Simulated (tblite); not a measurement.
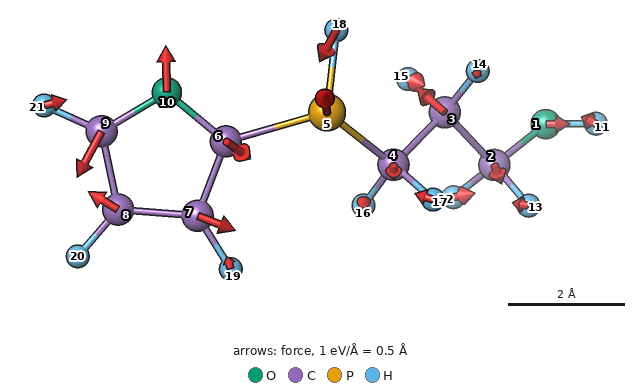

Starting geometry of C₇H₁₁O₂P with the computed forces as red arrows. The picture is a ball-and-stick view, seen at a tilt.

Method: tblite 0.8.0, GFN2-xTB geometry optimisation, gas phase. 

### Is this structure relaxed? If not, where do the atoms go?

It isn't relaxed: the largest force vector, on P5, is 2.80 eV/Å. The final displacements have little in common with the starting forces (cosine between the two patterns 0.19). Over 126 geometry steps the energy falls by 105.0 kJ/mol. The largest move after the best rigid fit is that of H18, 1.02 Å. Largest moves by element: H 1.02 Å, O 0.49 Å, C 0.48 Å, P 0.38 Å. Some distances before and after: P5–H18 1.455 → 1.400 Å, C2–H12 1.126 → 1.093 Å, C7–C8 1.382 → 1.414 Å, C4–P5 1.838 → 1.867 Å. Bond angles that change, for instance: C6–P5–H18 110.7° → 93.8°, C4–P5–C6 113.6° → 98.4°, C4–P5–H18 107.4° → 95.8°. Groups turn about O1–C2 by about 40°.
